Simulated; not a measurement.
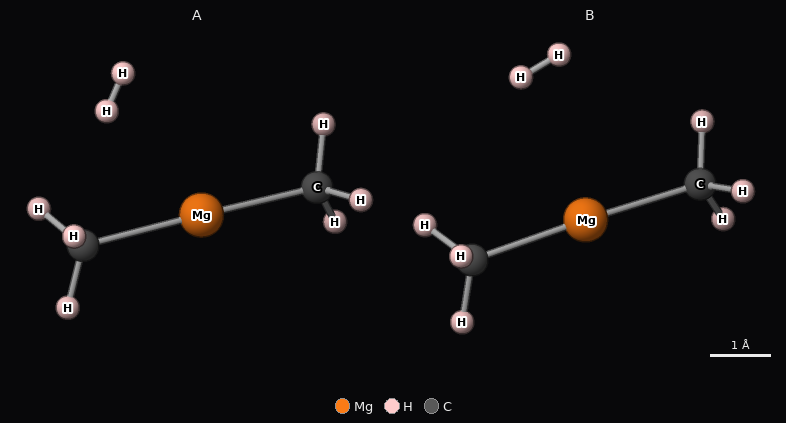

Two geometries of C2H8Mg, drawn at one scale. One is the start of a relaxation, the other its converged end. The picture is a ball-and-stick view, seen at a tilt.

Computed with RKS B3LYP/def2-SVP. Settings: no spin polarisation; force threshold 0.03 eV/Å; at most 50 steps.

Question: Which geometry has the lower energy?

Answer: Structure B is the relaxed one. The run was meant to prepare an end point of a later path (reaction) calculation, from a guessed geometry; whether the relaxed structure still is that end point isn't judged here. The energy falls by 15.3 kJ/mol in 11 geometry steps. The largest force component goes from 1.9 to 0.017 eV/Å. The forces were under the threshold at step 4 (counted from 0), but the run went on from there. The largest move after the best rigid fit is that of an H atom, 0.81 Å. Largest moves by element: H 0.81 Å, C 0.26 Å, Mg 0.17 Å. Some distances before and after: H–Mg 2.653 → 2.915 Å, H–H 0.704 → 0.762 Å, C–Mg 2.155 → 2.104 Å.

Limits of the set-up: the start holds two separate molecules, 2.2 Å apart at their closest, whose relative position is a soft coordinate and is computed without a dispersion correction.

The B3LYP/def2-SVP relaxation behind this (11 atoms in its input) needed 11 s (wall time) on 2 threads of Intel Xeon 6975P-C (Granite Rapids), with a peak memory of 0.16 GiB. The command was `dft run input.yaml --threads 2 --pin off --max-ram 3072MiB --backend cpu --events-out ev --progress --plain --runs-dir out`. The host was shared with other jobs. The program was a development build.
